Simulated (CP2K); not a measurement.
# A workflow on C4H5ClO (SMILES C=C(C=O)CCl)

We compute a geometry optimisation (singlet C4H5ClO, GFN0-xTB), then energy and forces (triplet C4H5ClO, GFN0-xTB), then a structure relaxation (triplet C4H5ClO, GFN0-xTB), then energy and gradient (singlet C4H5ClO, GFN0-xTB) of C4H5ClO. 

The calculation is run with CP2K 2026.2.

3 further runs of the same task are left out: 1 that didn't finish, 2 set aside as unsound or not needed.

### Step 1. The structure to begin with

C4H5ClO has 11 atoms, charge 0, and is taken as a singlet. As SMILES, `C=C(C=O)CCl`. The shape comes from a force field and isn't a relaxed structure. This is one conformer, not always the lowest. The run starts from this shape.

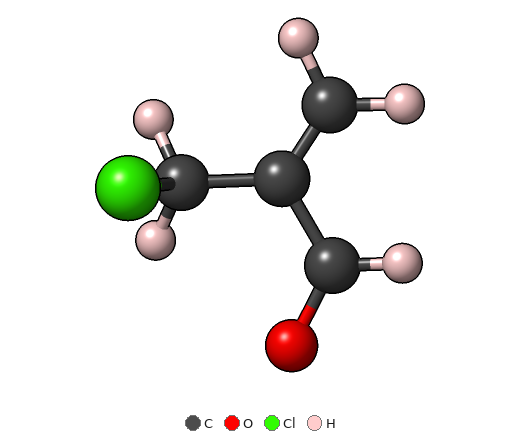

The structure, seen from a chosen angle (carbon dark grey, oxygen red, chlorine green, hydrogen pink).

### Step 2. A geometry optimisation at GFN0-xTB (run 1)

Contents of molecule.xyz:

```xyz
11

C     -1.337500    -0.032100    -0.588400
C     -0.122000    -0.038200    -0.160000
C      0.938200    -0.038900    -1.180200
O      2.220200    -0.199100    -0.870300
C      0.280500    -0.141300     1.261100
Cl     0.544700     1.506600     1.950900
H     -1.610400     0.071300    -1.651300
H     -2.180500     0.025600     0.091100
H      0.663900     0.117300    -2.173200
H      1.190200    -0.723500     1.447100
H     -0.521800    -0.604700     1.893900
```

Contents of molecule.inp:

```
&GLOBAL
    PROJECT molecule
    RUN_TYPE GEO_OPT
    PRINT_LEVEL LOW
&END GLOBAL

! ionic moves
&MOTION
    &GEO_OPT
        OPTIMIZER BFGS
        MAX_ITER 100
        MAX_FORCE 4.5E-04
        RMS_FORCE 3.0E-04
    &END GEO_OPT
    &PRINT
        &TRAJECTORY
            &EACH
                GEO_OPT 1
            &END EACH
        &END TRAJECTORY
        &FORCES ON
            &EACH
                GEO_OPT 1
            &END EACH
        &END FORCES
        &RESTART OFF
        &END RESTART
        &RESTART_HISTORY OFF
        &END RESTART_HISTORY
    &END PRINT
&END MOTION

&FORCE_EVAL
    METHOD QUICKSTEP
    &DFT
        &QS
            METHOD XTB
            EPS_DEFAULT 1.0E-10
            &XTB
                GFN_TYPE 0
                CHECK_ATOMIC_CHARGES F
            &END XTB
        &END QS
        &POISSON
            PERIODIC NONE
            POISSON_SOLVER ANALYTIC
        &END POISSON
        &SCF
            SCF_GUESS ATOMIC
            EPS_SCF 1.0E-06
            MAX_SCF 150
            ADDED_MOS 4
            &DIAGONALIZATION
                ALGORITHM STANDARD
            &END DIAGONALIZATION
            &MIXING
                METHOD DIRECT_P_MIXING
                ALPHA 0.4
            &END MIXING
            &SMEAR ON
                METHOD FERMI_DIRAC
                ELECTRONIC_TEMPERATURE [K] 300
            &END SMEAR
        &END SCF
        ! extra output
        &PRINT
            &MOMENTS
                PERIODIC F
                REFERENCE COM
                MAX_MOMENT 1
            &END MOMENTS
            &MULLIKEN OFF
            &END MULLIKEN
            &HIRSHFELD OFF
            &END HIRSHFELD
        &END PRINT
    &END DFT
    ! structure
    &SUBSYS
        ! box in angstrom
        &CELL
            ABC 20.4 18.2 20.1
            PERIODIC NONE
        &END CELL
        &TOPOLOGY
            COORD_FILE_NAME molecule.xyz
            COORD_FILE_FORMAT XYZ
            &CENTER_COORDINATES
            &END CENTER_COORDINATES
        &END TOPOLOGY
    &END SUBSYS
&END FORCE_EVAL
```

Run with:

```sh
OMP_NUM_THREADS=1 cp2k.psmp molecule.inp > molecule.out
```

Output:

```text
CP2K| version string:                                       CP2K version 2026.2
[...]
 GLOBAL| Method name                                                        CP2K
[...]
 GLOBAL| Run type                                                        GEO_OPT
[...]
                             - Atoms:                                         11
[...]
                             - Spherical basis functions:                     39
[...]
 Number of electrons:                                                         34
[...]
 ENERGY| Total FORCE_EVAL ( QS ) energy [hartree]            -18.707064375585137
[...]
 OPT| Step number                                                              0
[...]
 OPT| Total energy [hartree]                                      -18.7070643756
[...]
 OPT| Step number                                                             26
[...]
 OPT| Total energy [hartree]                                      -18.7307208152
[...]
 OPT| Step number                                                             27
[...]
 OPT| Total energy [hartree]                                      -18.7307213488
[...]
 ***                    GEOMETRY OPTIMIZATION COMPLETED                      ***
[...]
  Fermi energy:                                                -0.33846211909223
[...]
 TB_DIPOLE| Moment [Debye]         -2.75871131      -1.79871329      -1.00714996
 TB_DIPOLE| Derivative [a.u.]       0.00000000       0.00000000       0.00000000
 ENERGY| Total FORCE_EVAL ( QS ) energy [hartree]            -18.730721348761069
[...]
```

Wall time 1.7 s (1 thread of Intel Xeon Platinum 8259CL at 2.50GHz (Skylake/Cascade Lake), shared host); peak memory 0.19 GiB.

The path in brief:

```csv
step,energy from the first frame kept (eV),largest force (eV/Å)
1,0.0000,3.4832
3,-0.1116,0.2143
5,-0.1142,0.0349
7,-0.1154,0.1050
9,-0.1159,0.0180
11,-0.1160,0.0345
13,-0.1162,0.0515
15,-0.1164,0.0187
17,-0.1166,0.0443
19,-0.1168,0.0323
21,-0.1169,0.0159
23,-0.1170,0.0564
25,-0.1172,0.0270
27,-0.1173,0.0130
28,-0.1173,0.0130
```

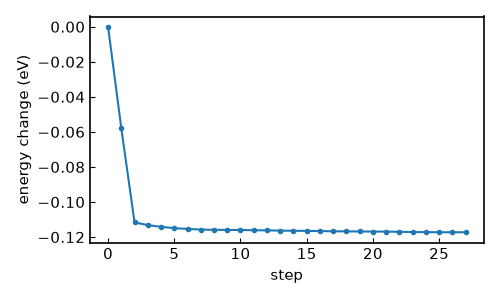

Energy along the run.

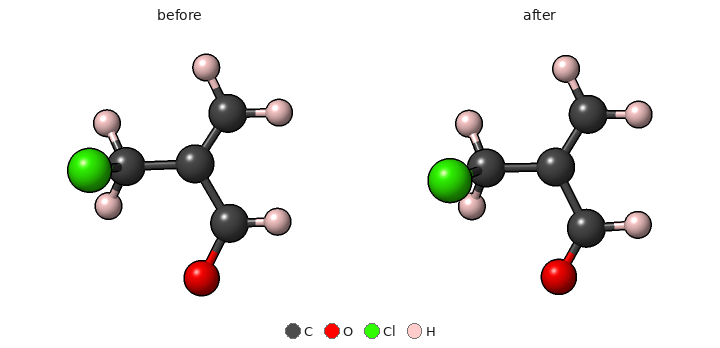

Before and after, at one scale.

After the run. Bond lengths: C1–C2 1.326 Å, C2–C3 1.466 Å, C3–O4 1.198 Å, C2–C5 1.492 Å, C5–Cl6 1.805 Å, C1–H7 1.083 Å, C1–H8 1.083 Å, C3–H9 1.111 Å, C5–H10 1.092 Å, C5–H11 1.090 Å. Some angles: C1–C2–C3 121.5°, C1–C2–C5 122.4°, C3–C2–C5 116.1°, C2–C3–O4 123.3°, C2–C5–Cl6 110.6°, C2–C1–H7 121.4°, C2–C1–H8 122.2°, C2–C3–H9 113.1°, O4–C3–H9 123.6°, C2–C5–H10 110.0°.

### Step 3. The triplet: energy and gradient at GFN0-xTB (run 2)

Contents of molecule.xyz:

```xyz
11

C      8.810635     8.688958     9.575019
C     10.071232     8.653171     9.984920
C     11.187440     8.700756     9.034993
O     12.336737     8.619987     9.364700
C     10.441133     8.567440    11.427282
Cl    10.886931    10.195321    12.066157
H      8.561511     8.751210     8.522725
H      7.977548     8.646197    10.265295
H     10.857256     8.805095     7.979659
H     11.309452     7.917147    11.552629
H      9.607465     8.190668    12.020175
```

Contents of run.inp:

```
&GLOBAL
  PROJECT run
  RUN_TYPE ENERGY_FORCE
  PRINT_LEVEL MEDIUM
&END GLOBAL

&FORCE_EVAL
  METHOD QS
  &DFT
    MULTIPLICITY 3
    UKS T
    &QS
      METHOD XTB
      EPS_DEFAULT 1.0E-10
      &XTB
        GFN_TYPE 0
        CHECK_ATOMIC_CHARGES F
      &END XTB
    &END QS
    ! cluster boundary conditions
    &POISSON
      PERIODIC NONE
      POISSON_SOLVER ANALYTIC
    &END POISSON
    ! self-consistent field
    &SCF
      SCF_GUESS ATOMIC
      EPS_SCF 1.0E-06
      MAX_SCF 150
      ADDED_MOS 2
      &DIAGONALIZATION
        ALGORITHM STANDARD
      &END DIAGONALIZATION
      &MIXING
        METHOD DIRECT_P_MIXING
        ALPHA 0.4
      &END MIXING
      &SMEAR ON
        METHOD FERMI_DIRAC
        ELECTRONIC_TEMPERATURE [K] 300
      &END SMEAR
    &END SCF
    &PRINT
      &MOMENTS
        PERIODIC F
        REFERENCE COM
        MAX_MOMENT 1
      &END MOMENTS
      &MO ON
        ENERGIES T
        OCCUPATION_NUMBERS T
        NDIGITS 6
        &EACH
          QS_SCF 0
        &END EACH
        ADD_LAST NUMERIC
      &END MO
      &HIRSHFELD OFF
      &END HIRSHFELD
    &END PRINT
  &END DFT
  ! structure
  &SUBSYS
    ! vacuum box
    &CELL
      ABC 20.4 18.3 20.1
      PERIODIC NONE
    &END CELL
    &TOPOLOGY
      COORD_FILE_NAME molecule.xyz
      COORD_FILE_FORMAT XYZ
      &CENTER_COORDINATES
      &END CENTER_COORDINATES
    &END TOPOLOGY
  &END SUBSYS
  &PRINT
    &FORCES ON
    &END FORCES
  &END PRINT
&END FORCE_EVAL
```

Run with:

```sh
OMP_NUM_THREADS=1 cp2k.psmp -i run.inp > run.out 2>&1
```

Output:

```text
CP2K| version string:                                       CP2K version 2026.2
[...]
 GLOBAL| Method name                                                        CP2K
[...]
 GLOBAL| Run type                                                   ENERGY_FORCE
[...]
                             - Atoms:                                         11
[...]
                             - Spherical basis functions:                     39
[...]
 Number of electrons:                                                         18
[...]
  Fermi energy:                                                -0.33846210538983
[...]
 TB_DIPOLE| Moment [Debye]         -2.75870691      -1.79871332      -1.00715181
 TB_DIPOLE| Derivative [a.u.]       0.00000000       0.00000000       0.00000000
[...]
 ENERGY| Total FORCE_EVAL ( QS ) energy [hartree]            -18.730721348664844
 FORCES| Atomic forces [hartree/bohr]
 FORCES|   Atom     x               y               z               |f|
 FORCES|      1  2.03121882E-05  5.90712931E-06  6.52362252E-05   6.85802030E-05
 FORCES|      2  3.07159304E-05 -2.50690978E-05 -5.00170407E-05   6.38250139E-05
 FORCES|      3 -9.72829049E-05 -1.62787454E-05  2.31921404E-04   2.52024798E-04
 FORCES|      4  2.90222139E-05 -1.21789406E-05  2.20618533E-05   3.84361921E-05
 FORCES|      5 -1.07258869E-05  5.34859715E-05 -2.70566920E-05   6.08921865E-05
 FORCES|      6 -5.09320203E-06 -3.48097293E-06 -9.56077038E-05   9.58065286E-05
 FORCES|      7  3.98696027E-05  7.24878426E-05 -2.10053720E-05   8.53539584E-05
 FORCES|      8  1.26677968E-05 -4.90736908E-05 -3.87522772E-05   6.37999937E-05
 FORCES|      9 -5.61160690E-05  2.72548115E-05 -1.31120705E-04   1.45204949E-04
 FORCES|     10  5.03929600E-05 -2.95555981E-05  1.23069639E-05   5.97029744E-05
 FORCES|     11 -1.37626291E-05 -2.34987092E-05  3.20333442E-05   4.20444340E-05
 FORCES| Sum     2.72793737E-16 -2.77555756E-17 -1.40288985E-16
 FORCES| Total atomic force                                       3.08006159E-16
[...]
```

Run time: 1.1 s. Hardware: 1 thread of Intel Xeon Platinum 8259CL at 2.50GHz (Skylake/Cascade Lake), shared host; peak memory 0.19 GiB.

### Step 4. The triplet: a geometry optimisation at GFN0-xTB (run 3)

molecule.xyz is that of step 3.

Contents of gas.inp:

```
&GLOBAL
 PROJECT gas
 RUN_TYPE GEO_OPT
 PRINT_LEVEL LOW
&END GLOBAL

&FORCE_EVAL
 METHOD Quickstep
 &DFT
  MULTIPLICITY 3
  SPIN_POLARIZED T
  &QS
   METHOD XTB
   EPS_DEFAULT 1.0E-10
   &XTB
    GFN_TYPE 0
    CHECK_ATOMIC_CHARGES F
   &END XTB
  &END QS
  &POISSON
   PERIODIC NONE
   POISSON_SOLVER ANALYTIC
  &END POISSON
  &SCF
   SCF_GUESS ATOMIC
   EPS_SCF 1.0E-06
   MAX_SCF 150
   ADDED_MOS 2
   &DIAGONALIZATION
    ALGORITHM STANDARD
   &END DIAGONALIZATION
   &MIXING
    METHOD DIRECT_P_MIXING
    ALPHA 0.4
   &END MIXING
   &SMEAR ON
    METHOD FERMI_DIRAC
    ELECTRONIC_TEMPERATURE [K] 300
   &END SMEAR
  &END SCF
  &PRINT
   &MOMENTS
    PERIODIC F
    REFERENCE COM
    MAX_MOMENT 1
   &END MOMENTS
   &MULLIKEN OFF
   &END MULLIKEN
   &HIRSHFELD OFF
   &END HIRSHFELD
  &END PRINT
 &END DFT
 &SUBSYS
  &CELL
   ABC 20.4 18.3 20.1
   PERIODIC NONE
  &END CELL
  &TOPOLOGY
   COORD_FILE_NAME molecule.xyz
   COORD_FILE_FORMAT XYZ
   &CENTER_COORDINATES
   &END CENTER_COORDINATES
  &END TOPOLOGY
 &END SUBSYS
&END FORCE_EVAL

&MOTION
 &GEO_OPT
  OPTIMIZER BFGS
  MAX_ITER 100
  MAX_FORCE 4.5E-04
  RMS_FORCE 3.0E-04
 &END GEO_OPT
 &PRINT
  &TRAJECTORY
   &EACH
    GEO_OPT 1
   &END EACH
  &END TRAJECTORY
  &FORCES ON
   &EACH
    GEO_OPT 1
   &END EACH
  &END FORCES
  &RESTART OFF
  &END RESTART
  &RESTART_HISTORY OFF
  &END RESTART_HISTORY
 &END PRINT
&END MOTION
```

Run with:

```sh
OMP_NUM_THREADS=1 cp2k.psmp -i gas.inp > gas.out 2>&1
```

Output:

```text
CP2K| version string:                                       CP2K version 2026.2
[...]
 GLOBAL| Method name                                                        CP2K
[...]
 GLOBAL| Run type                                                        GEO_OPT
[...]
                             - Atoms:                                         11
[...]
                             - Spherical basis functions:                     39
[...]
 Number of electrons:                                                         18
[...]
 ENERGY| Total FORCE_EVAL ( QS ) energy [hartree]            -18.730721348664844
[...]
 OPT| Step number                                                              0
[...]
 OPT| Total energy [hartree]                                      -18.7307213487
[...]
 OPT| Step number                                                              1
[...]
 OPT| Total energy [hartree]                                      -18.7307216206
[...]
 ***                    GEOMETRY OPTIMIZATION COMPLETED                      ***
[...]
  Fermi energy:                                                -0.33693688905779
[...]
 TB_DIPOLE| Moment [Debye]         -2.75939188      -1.79859366      -1.00541963
 TB_DIPOLE| Derivative [a.u.]       0.00000000       0.00000000       0.00000000
 ENERGY| Total FORCE_EVAL ( QS ) energy [hartree]            -18.730721620607930
[...]
```

Run time: 1.2 s. Hardware: 1 thread of Intel Xeon Platinum 8259CL at 2.50GHz (Skylake/Cascade Lake), shared host; peak memory 0.19 GiB.

### Step 5. Energy and gradient at GFN0-xTB (run 4)

Contents of molecule.xyz:

```xyz
11

C      8.853504     8.782775     9.602159
C     10.114048     8.746785    10.012085
C     11.230188     8.794513     9.062259
O     12.379519     8.713699     9.391908
C     10.484001     8.661164    11.454406
Cl    10.929796    10.289199    12.092791
H      8.604605     8.845353     8.549811
H      8.020363     8.739697    10.292289
H     10.900000     8.898938     8.006748
H     11.352403     8.010892    11.579754
H      9.650348     8.284362    12.047357
```

Contents of run.inp:

```
&GLOBAL
    PROJECT_NAME run
    RUN_TYPE ENERGY_FORCE
    PRINT_LEVEL MEDIUM
&END GLOBAL

&FORCE_EVAL
    METHOD Quickstep
    &DFT
        CHARGE 0
        MULTIPLICITY 1
        # Quickstep
        &QS
            METHOD XTB
            EPS_DEFAULT 1.0E-10
            &XTB
                GFN_TYPE 0
                CHECK_ATOMIC_CHARGES F
            &END XTB
        &END QS
        # cluster boundary conditions
        &POISSON
            PERIODIC NONE
            POISSON_SOLVER ANALYTIC
        &END POISSON
        &SCF
            SCF_GUESS ATOMIC
            EPS_SCF 1.0E-06
            MAX_SCF 150
            ADDED_MOS 4
            &DIAGONALIZATION
                ALGORITHM STANDARD
            &END DIAGONALIZATION
            &MIXING
                METHOD DIRECT_P_MIXING
                ALPHA 0.4
            &END MIXING
            &SMEAR ON
                METHOD FERMI_DIRAC
                ELECTRONIC_TEMPERATURE [K] 300
            &END SMEAR
        &END SCF
        # extra output
        &PRINT
            &MOMENTS
                PERIODIC F
                REFERENCE COM
                MAX_MOMENT 1
            &END MOMENTS
            &MO ON
                ENERGIES T
                OCCUPATION_NUMBERS T
                NDIGITS 6
                &EACH
                    QS_SCF 0
                &END EACH
                ADD_LAST NUMERIC
            &END MO
            &HIRSHFELD OFF
            &END HIRSHFELD
        &END PRINT
    &END DFT
    # structure
    &SUBSYS
        &CELL
            ABC [angstrom] 20.4 18.3 20.1
            PERIODIC NONE
        &END CELL
        &TOPOLOGY
            COORD_FILE_NAME molecule.xyz
            COORD_FILE_FORMAT XYZ
            &CENTER_COORDINATES
            &END CENTER_COORDINATES
        &END TOPOLOGY
    &END SUBSYS
    &PRINT
        &FORCES ON
        &END FORCES
    &END PRINT
&END FORCE_EVAL
```

Run with:

```sh
OMP_NUM_THREADS=1 cp2k.psmp -i run.inp > run.out 2>&1
```

Output:

```text
CP2K| version string:                                       CP2K version 2026.2
[...]
 GLOBAL| Method name                                                        CP2K
[...]
 GLOBAL| Run type                                                   ENERGY_FORCE
[...]
                             - Atoms:                                         11
[...]
                             - Spherical basis functions:                     39
[...]
 Number of electrons:                                                         34
[...]
  Fermi energy:                                                -0.33846592593741
[...]
 TB_DIPOLE| Moment [Debye]         -2.75939501      -1.79859430      -1.00542005
 TB_DIPOLE| Derivative [a.u.]       0.00000000       0.00000000       0.00000000
[...]
 ENERGY| Total FORCE_EVAL ( QS ) energy [hartree]            -18.730721620560033
 FORCES| Atomic forces [hartree/bohr]
 FORCES|   Atom     x               y               z               |f|
 FORCES|      1  1.31436463E-07 -4.47924560E-06  2.07075427E-05   2.11868648E-05
 FORCES|      2  3.70480787E-05 -1.21738202E-05 -2.53636075E-05   4.65196154E-05
 FORCES|      3 -5.84392873E-05 -1.22073769E-05  1.22744935E-04   1.36493551E-04
 FORCES|      4  4.92913543E-06 -8.85479339E-06  1.39032257E-05   1.72047501E-05
 FORCES|      5  2.02420930E-06  1.16264478E-05 -1.32761963E-05   1.77631388E-05
 FORCES|      6 -6.68169889E-06 -2.19536206E-06 -8.09438043E-05   8.12487795E-05
 FORCES|      7  2.86196276E-05  6.54589581E-05 -9.31469928E-06   7.20466647E-05
 FORCES|      8 -5.50815509E-06 -3.90923301E-05 -2.58456124E-05   4.71862875E-05
 FORCES|      9 -3.06383498E-05  2.04923149E-05 -4.68233103E-05   5.95908200E-05
 FORCES|     10  2.34698690E-05 -1.00252991E-05  1.42162883E-05   2.92137678E-05
 FORCES|     11  5.04513447E-06 -8.54949349E-06  2.99952383E-05   3.15952772E-05
 FORCES| Sum     3.29512757E-17 -8.32565625E-17 -1.14400270E-16
 FORCES| Total atomic force                                       1.45275130E-16
[...]
```

It took 1.4 s on 1 thread of Intel Xeon Platinum 8259CL at 2.50GHz (Skylake/Cascade Lake), shared host; peak memory 0.19 GiB.

### Step 6. Outcome

| quantity | value |
| --- | --- |
| run 1, GFN0-xTB: total energy at the end | -18.73072 Eh |
| run 1, GFN0-xTB: dipole moment (from atomic charges alone) | 3.44 D |
| run 1, GFN0-xTB: dispersion energy | -8.87 kJ/mol |
| run 4, GFN0-xTB: HOMO energy | -10.97 eV |
| run 4, GFN0-xTB: LUMO energy | -8.33 eV |
| run 4, GFN0-xTB: HOMO–LUMO gap | 2.64 eV |
| run 4, GFN0-xTB: largest force on an atom | 0.007 eV/Å |
| triplet, run 2 | no result (the spin typed was ignored) |
| triplet, run 3 | no result (the spin typed was ignored) |

**Reading.** The dipole (run 1, GFN0-xTB) comes from point charges on the atoms alone, without atomic dipoles, so it is partial. The optimisation (run 1, GFN0-xTB) took 27 steps and changed the energy by -0.644 eV. The dipole (run 4, GFN0-xTB) comes from point charges on the atoms alone, without atomic dipoles, so it is partial. 2 of the 4 runs ended normally but are set aside, since settings or state are in doubt.
